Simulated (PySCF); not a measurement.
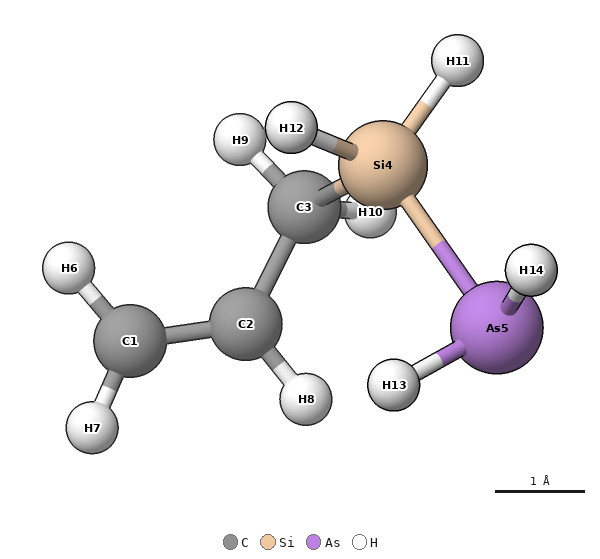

*The structure (ball-and-stick view, seen at a tilt; atoms are numbered from 1 in the order of the input).*

Bond lengths as drawn: As–H 1.50 Å, As–Si 2.33 Å, C–C 1.32 to 1.48 Å, C–H 1.08 to 1.09 Å, C–Si 1.92 Å and H–Si 1.47 Å.

# NMR shielding calculation, with input and output: C₃H₉AsSi

C₃H₉AsSi, computed with GIAO wB97X/pcseg-1 NMR shielding, non-relativistic, gas phase (PySCF 2.14.0).

The geometry comes from this level: GFN2-xTB. Figures and captions count atoms from 1; the log counts them from 0 in places.

## The input
```
{"job": {"kind": "nmr", "xc": "wB97X", "basis": "pcseg-1", "pop": true}, "charge": 0, "multiplicity": 1}
C     -2.125582    -0.447358    -0.605136
C     -1.106864     0.382425    -0.742406
C     -0.604277     1.299853     0.309468
Si     1.074747     0.657549     0.980507
As     2.428152     0.208336    -0.860245
H     -2.700918    -0.483542     0.305941
H     -2.434737    -1.113048    -1.392783
H     -0.544755     0.400980    -1.674719
H     -1.327710     1.386919     1.118104
H     -0.451838     2.294423    -0.114299
H      1.648849     1.717989     1.829342
H      0.789303    -0.489645     1.858365
H      1.844267    -1.161793    -1.031027
H      3.510685    -0.373537    -0.003280
```

The first line tells a small driver script what to run in PySCF; the rest is the geometry in Å.

Hardware: 1 CPU thread, shared host.

Run as:
```bash
OMP_NUM_THREADS=1 python <driver script> task.json out
```

## Output
```
coarse grid: 51536 points
cycle   1  E = -2644.7702965572  dE = -3.706e-01  |g| = 2.450e-01  |ddm| = 3.556e+00
cycle   2  E = -2644.7904255426  dE = -2.013e-02  |g| = 1.185e-01  |ddm| = 4.711e-01
cycle   3  E = -2644.7944760356  dE = -4.050e-03  |g| = 3.515e-02  |ddm| = 1.648e-01
cycle   4  E = -2644.7948898209  dE = -4.138e-04  |g| = 1.296e-02  |ddm| = 6.352e-02
cycle   5  E = -2644.7949380920  dE = -4.827e-05  |g| = 3.075e-03  |ddm| = 1.770e-02
cycle   6  E = -2644.7949423891  dE = -4.297e-06  |g| = 9.516e-04  |ddm| = 6.819e-03
final grid: 106976 points
cycle   7  E = -2644.7950389726  dE = -1.065e-06  |g| = 6.598e-04  |ddm| = 3.267e-03
cycle   8  E = -2644.7950390679  dE = -9.526e-08  |g| = 5.855e-04  |ddm| = 1.463e-03
cycle   9  E = -2644.7950391550  dE = -8.711e-08  |g| = 8.236e-05  |ddm| = 5.615e-04
cycle  10  E = -2644.7950391609  dE = -5.865e-09  |g| = 4.345e-05  |ddm| = 2.969e-04
cycle  11  E = -2644.7950391619  dE = -1.031e-09  |g| = 8.060e-06  |ddm| = 1.287e-04
cycle  12  E = -2644.7950391619  dE = -4.093e-11  |g| = 2.932e-06  |ddm| = 2.935e-05
```

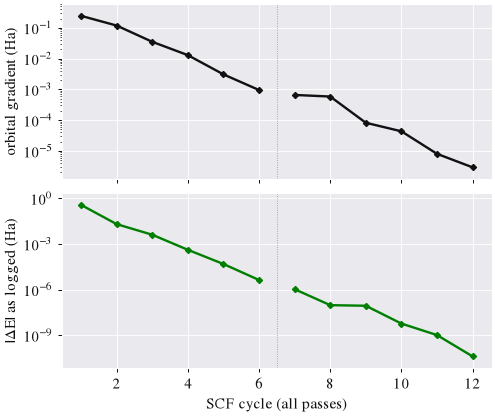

*Convergence of the self-consistent field: orbital gradient and size of the energy change against the SCF cycle. The dotted line marks the change from a coarse to the final integration grid.*

The first 6 cycles use a coarse grid, the final grid takes over at cycle 7, and the field converges after 12 cycles in all.

```
converged SCF energy = -2644.7950391619

GIAO shielding tensors (ppm)
atom      isotropic    diamagn.    paramagn.     s11        s22        s33       span
  0 C       81.252     254.620    -173.368    -28.018    101.685    170.088    198.105
  1 C       56.096     258.239    -202.142    -67.763     62.774    173.278    241.042
  2 C      177.316     250.805     -73.489    167.137    171.706    193.106     25.968
  3 Si     394.817     880.535    -485.718    362.906    391.469    430.076     67.170
  4 As    2060.592    2879.663    -819.072   1942.800   2014.083   2224.892    282.092
  5 H       26.534      31.795      -5.260     22.956     25.545     31.102      8.145
  6 H       26.767      30.509      -3.742     23.365     25.606     31.331      7.966
  7 H       25.961      33.711      -7.749     22.909     23.931     31.044      8.135
  8 H       29.986      31.566      -1.580     25.924     28.155     35.878      9.954
  9 H       30.289      30.247       0.042     26.924     27.783     36.160      9.236
 10 H       27.507      29.076      -1.569     23.580     25.401     33.539      9.959
 11 H       27.562      30.040      -2.477     23.337     25.775     33.575     10.238
 12 H       30.140      31.519      -1.378     21.997     25.701     42.724     20.727
 13 H       30.332      29.040       1.292     22.786     24.029     44.180     21.394
```

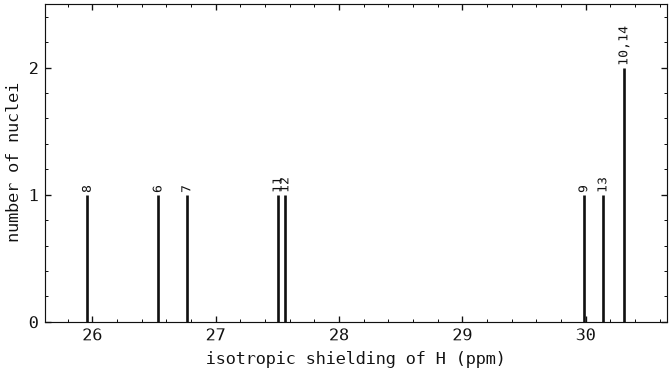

*Isotropic shieldings of the hydrogen nuclei in this fixed geometry, labelled by atom number; shielding grows to the right, so chemical shift grows to the left.*

The least shielded is H8 (26.0 ppm), the most shielded H14 (30.3 ppm).

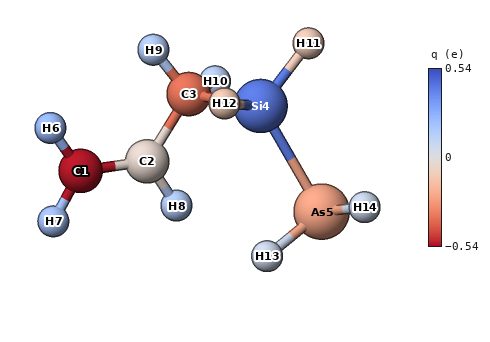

*ESP-fitted charges, as the colour of each atom (ball-and-stick view, seen at a tilt; atoms are numbered from 1 in the order of the input).*

By element: C −0.52 to −0.04, Si +0.41, As −0.23 and H −0.11 to +0.22 e.

## Key numbers

- outcome: converged
- total energy: −2644.795039 hartree
- HOMO: −9.51 eV
- LUMO: 2.26 eV
- dipole moment: 0.49 D
- isotropic shielding, C: 56.1 to 177.3 ppm
- isotropic shielding, Si: 394.8 ppm
- isotropic shielding, As: 2060.6 ppm
- isotropic shielding, H: 26.0 to 30.3 ppm
- wall time: 18 s
- peak memory: 0.74 GiB

## Notes

Settings chosen away from the usual ones: wB97X/pcseg-1. Spin–orbit coupling is left out, which matters for the heavy atoms.

Hardware used: one thread of Arm Neoverse V2. The machine was shared with other jobs.
